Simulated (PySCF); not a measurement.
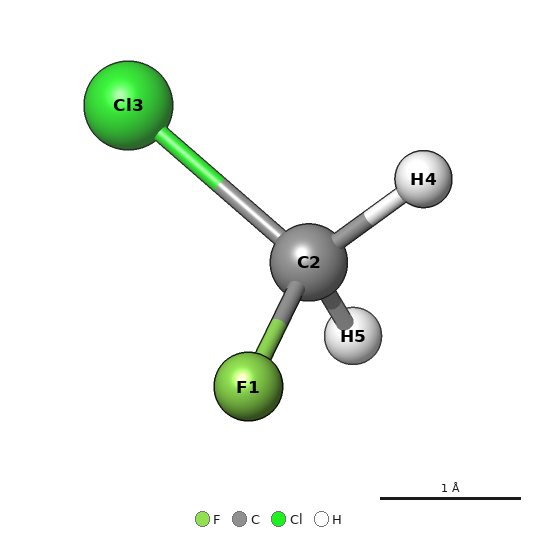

Atoms carry their numbers in the input. Computed geometry: PBE0-D3(BJ)/def2-SVP optimisation. No frequency run is at hand to confirm it as a minimum.

List the bonds and their lengths.

| bond | length (Å) | order |
| --- | --- | --- |
| F1–C2 | 1.345 | single |
| C2–Cl3 | 1.773 | single |
| C2–H4 | 1.100 | single |
| C2–H5 | 1.100 | single |

The PBE0-D3(BJ)/def2-SVP geometry optimisation behind this (5 atoms in its input) took 5.1 s of wall time on one thread of Intel Xeon at 2.6 GHz, with a peak memory of 0.28 GiB. The host was shared with other jobs.
